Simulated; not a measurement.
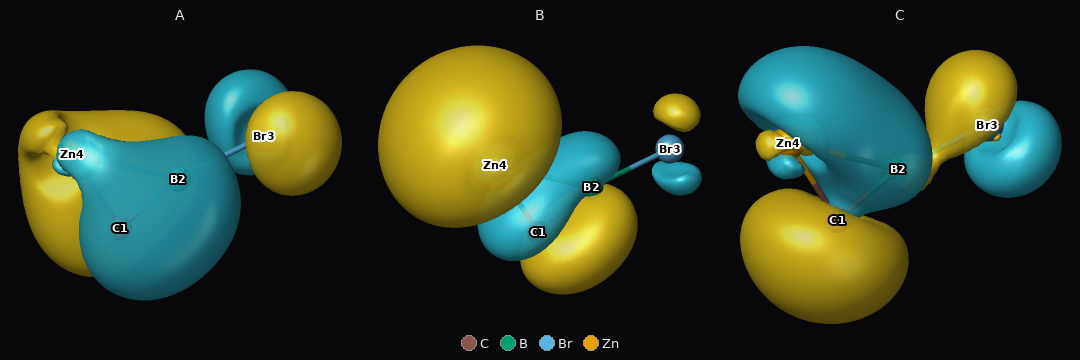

Figure. CBBrZn. Three frontier orbitals at ±0.08 Å⁻³ᐟ² (yellow and cyan are the two phases), in no order.

Geometry: B3LYP-D3(BJ)/def2-SVP.

Computed with isolated molecule in a Gaussian basis; Kohn-Sham density functional theory, functional PBE0.

```json
{"atom": "C", "x (Å)": "0.8553", "y (Å)": "-0.8596", "z (Å)": "1.1146"}
{"atom": "B", "x (Å)": "0.3864", "y (Å)": "-0.3107", "z (Å)": "-0.0966"}
{"atom": "Br", "x (Å)": "0.0489", "y (Å)": "0.0545", "z (Å)": "-1.9025"}
{"atom": "Zn", "x (Å)": "-0.0874", "y (Å)": "0.3654", "z (Å)": "2.1463"}
```

**Which picture is the HOMO−1, the HOMO and the LUMO?**

C is the HOMO−1 (−7.17 eV). Its weight (Hirshfeld) is mainly on C1 (about 55 %), Zn4 (about 20 %), B2 (about 15 %) and Br3 (about 10 %); it is symmetric in the molecular plane (an in-plane orbital: σ, lone-pair or in-plane π type). A is the HOMO (−6.25 eV). Its weight (Hirshfeld) is mainly on C1 (about 45 %), B2 (about 25 %), Zn4 (about 15 %) and Br3 (about 15 %); it changes sign across the molecular plane (π type); π-bonding across C1–B2 and B2–Zn4; π-antibonding (a node) across B2–Br3. B is the LUMO (−3.78 eV). It lies mainly on Zn4 (about 70 %), C1 (about 20 %) and B2 (about 10 %).

**What is the HOMO–LUMO gap?**

2.47 eV between the orbital energies.

The run behind this (4 atoms in its input) took 7.5 s on 2 threads of Arm Neoverse V1. The command was `dft run input.yaml --threads 2 --pin off --max-ram 4350MiB --events-out events.jsonl --progress --plain --runs-dir runs`. The host was shared with other jobs. The program was a development build.
